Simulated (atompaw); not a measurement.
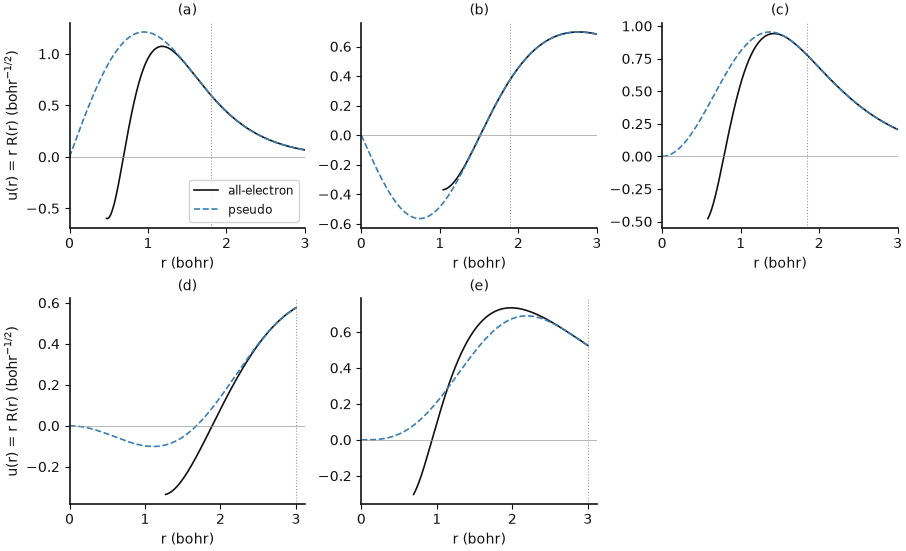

Pseudo-waves (dashed) against the all-electron radial functions (solid). Dotted lines mark the matching radii. The all-electron curves start outside the innermost oscillations, which aren't drawn.

atompaw 4.2.0.5, PBE, scalar-relativistic. The levels are (a) -84.79 eV, (b) -23.93 eV, (c) -51.42 eV, (d) -16.89 eV, (e) -23.36 eV.

**Which element and which shells are these?**

Californium (Cf), core [Xe] 4f14 5d10 5f9, valence 6s2 6p6 6d0 7s0 7p0 (charge +3): (a) 6s, (b) 7s, (c) 6p, (d) 7p, (e) 6d.

**Are the pseudo-waves norm-conserving?**

No. It is a PAW set: the norm inside the radius is free, and the augmentation charge carries the difference.

Time and hardware: the atompaw run behind this took 8 s of wall time on one thread (processor not recorded).
